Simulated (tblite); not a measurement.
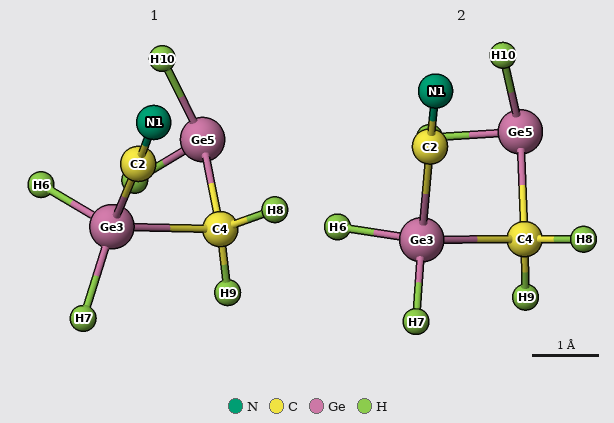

Two geometries of C$_{2}$H$_{6}$Ge$_{2}$N (multiplicity 2), drawn at one scale. One is the start of a relaxation, the other its converged end. Style: ball-and-stick. Shown from a free direction.

The calculation used GFN2-xTB geometry optimisation, gas phase (tblite 0.8.0). 

Which geometry has the lower energy?

Structure 2 is the relaxed one. The energy falls by 8.92 kcal/mol in 102 geometry steps. The N atom moves most after the best rigid fit: 0.80 Å. By element the largest moves are N 0.80 Å, H 0.78 Å, C 0.46 Å, Ge 0.22 Å. Near-neighbour distances that change, for instance: C–Ge 1.961 → 2.018 Å, C–Ge 1.862 → 1.914 Å, Ge–H 1.545 → 1.500 Å, C–N 1.190 → 1.145 Å. Bond angles that change, for instance: H–Ge–H 109.8° → 99.9°, C–Ge–H 114.1° → 106.1°, H–C–H 114.6° → 107.7°. Among other motions, groups turn about C–Ge by about 35°.

Time and hardware: the GFN2-xTB geometry optimisation behind this (11 atoms in its input) took 0.41 s of wall time on one thread of Arm Neoverse V2, with a peak memory of 0.18 GiB. The host was shared, so the time is rough.
